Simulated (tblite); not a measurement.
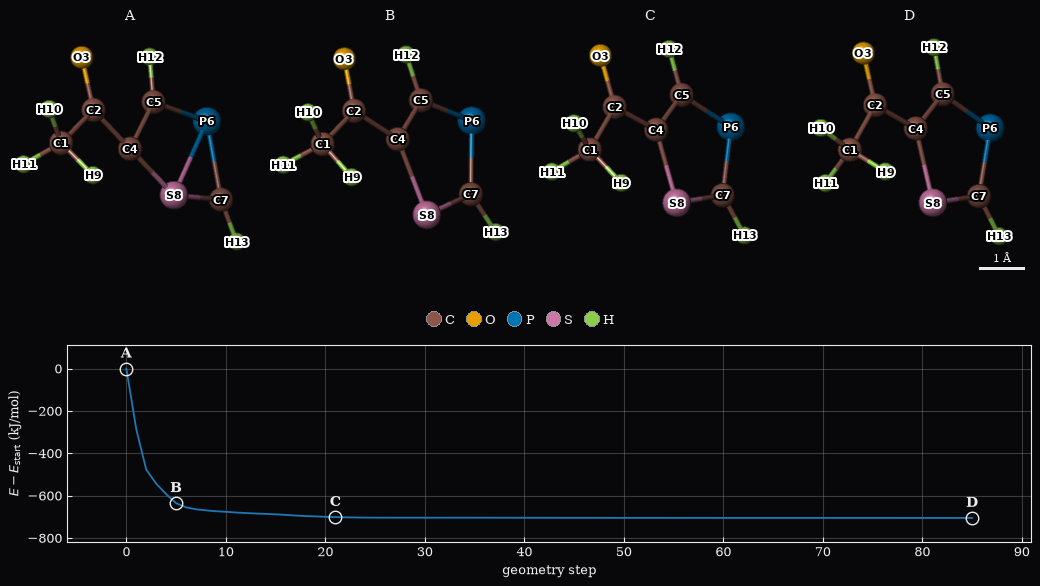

Frames of a relaxation of C5H5OPS, marked on the history of the run. A ball-and-stick model, seen from a free direction.

Level of theory: tblite 0.8.0, GFN2-xTB geometry optimisation, gas phase. 

Question: What happens along the run?

Answer: Over 85 geometry steps the energy falls by 705.0 kJ/mol. The atom that moves furthest after the best rigid fit is S8 (0.74 Å). By element the largest moves are S 0.74 Å, H 0.71 Å, C 0.69 Å, P 0.18 Å, O 0.14 Å. Among the contacts that change: P6–S8 2.326 → 2.946 Å, C5–S8 2.166 → 2.624 Å, C4–C5 1.555 → 1.368 Å, P6–C7 1.814 → 1.712 Å. Bond angles that change, for instance: C2–C4–S8 179.6° → 121.2°, C4–S8–C7 144.9° → 94.8°, P6–C7–H13 163.3° → 124.7°. Among other motions, torsion angles change about C1–C2 by about 25°. The run took 0.48 s on 1 thread of Arm Neoverse V2 (shared host). From step 0 to 5: S8 moves most (0.58 Å), energy −635.4 kJ/mol. From step 5 to 21: S and H atoms move most (0.42 Å), energy −65.7 kJ/mol. From step 21 to 85: H11 moves most (0.42 Å), energy −3.85 kJ/mol.
